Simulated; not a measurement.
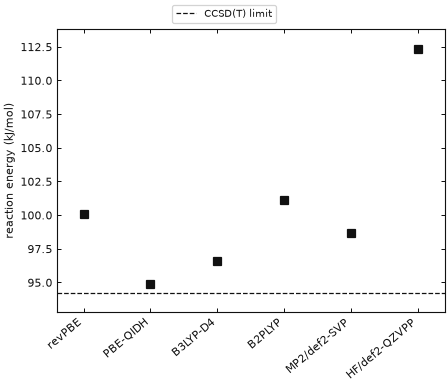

Electronic reaction energy of CH₃AlF₂ ([CH3][Al]([F])[F]) + CH₅N (CN) → C₂H₇AlFN (C[NH][Al]([CH3])[F]) + HF (F) (SMILES in brackets) at several levels (functionals in def2-TZVPP unless a basis is named), isolated molecules at PBE0-D4 triple-zeta geometries, minima by their frequencies, no zero-point or thermal terms. The line is frozen-core CCSD(T) at the basis limit (MP2 extrapolated from triple and quadruple zeta, plus CCSD(T) less MP2 in a smaller set). PBE-QIDH and B2PLYP hold a correlation term that converges slowly with the basis, so part of the distance to the limit is basis error. No dispersion term is added to revPBE, PBE-QIDH and B2PLYP. The distance of MP2/def2-SVP to the limit includes basis error.

### Which level comes closest to the line (CCSD(T) limit), and which misses most?

Closest PBE-QIDH (94.9 kJ/mol), against 94.2 kJ/mol; farthest HF/def2-QZVPP (112.3 kJ/mol).

### What do zero-point energy and temperature add?

Zero-point change −7.0 kJ/mol; at 298.15 K and 1 bar the CCSD(T) limit plus thermal terms gives an enthalpy of reaction of 90.2 and a free energy of 98.6 kJ/mol (harmonic PBE0-D4 modes, ideal gas).

Known limits of this run: one conformer of each flexible molecule.
